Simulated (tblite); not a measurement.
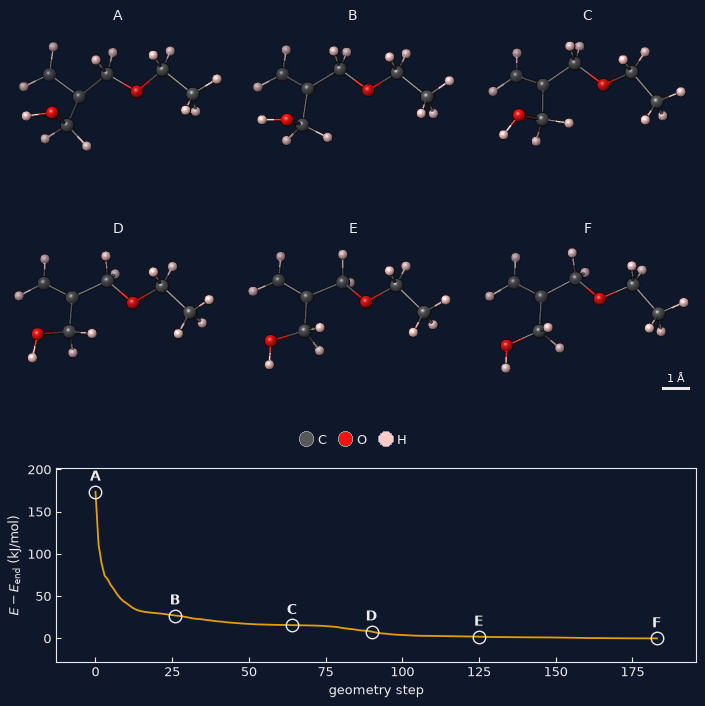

Frames of a relaxation of C$_{6}$H$_{12}$O$_{2}$ (charge +1, multiplicity 2), marked on the history of the run. A ball-and-stick model, seen at a tilt.

Method: tblite, GFN2-xTB geometry optimisation, gas phase. 

**Describe the path.**

The atom that moves furthest after the best rigid fit is an H atom (1.76 Å). Largest moves by element: H 1.76 Å, O 1.40 Å, C 0.75 Å. Near-neighbour distances that change, for instance: C–C 1.467 → 1.347 Å, H–O 1.000 → 0.966 Å, C–H 1.141 → 1.109 Å, C–H 1.112 → 1.088 Å. Bond angles that change, for instance: C–C–C 109.0° → 122.6°, C–C–C 108.7° → 121.9°, O–C–H 105.7° → 112.4°. Among other motions, groups turn about C–O by about 65°, C–O by about 20°. After 183 geometry steps the energy has fallen by 173.6 kJ/mol. From step 0 to 26: a C atom moves most (0.50 Å), energy −146.6 kJ/mol. From step 26 to 64: an H atom moves most (0.71 Å), energy −11.4 kJ/mol. From step 64 to 90: an H atom moves most (0.69 Å), energy −7.63 kJ/mol. From step 90 to 125: an H atom moves most (0.50 Å), energy −6.15 kJ/mol. From step 125 to 183: H atoms move most (0.45 Å), energy −1.92 kJ/mol.

| step | E − E(0), kJ/mol |
| --- | --- |
| 0 | 0.00 |
| 1 | -62.48 |
| 2 | -85.05 |
| 3 | -99.51 |
| 4 | -103.85 |
| 5 | -110.66 |
| 6 | -115.48 |
| 7 | -121.11 |
| 8 | -125.73 |
| 9 | -129.37 |
| 10 | -131.76 |
| 19 | -143.49 |
| 28 | -147.38 |
| 37 | -152.32 |
| 46 | -155.60 |
| 56 | -157.44 |
| 65 | -157.99 |
| 74 | -158.80 |
| 83 | -162.47 |
| 92 | -167.08 |
| 101 | -169.80 |
| 110 | -170.74 |
| 119 | -171.15 |
| 128 | -171.95 |
| 137 | -172.34 |
| 147 | -172.51 |
| 156 | -172.84 |
| 165 | -173.35 |
| 174 | -173.59 |
| 183 | -173.64 |

The GFN2-xTB geometry optimisation behind this (20 atoms in its input) took 1.8 s of wall time on one thread of Intel Xeon at 2.7 GHz, with a peak memory of 0.18 GiB. The host was shared with other jobs, which can slow a run.
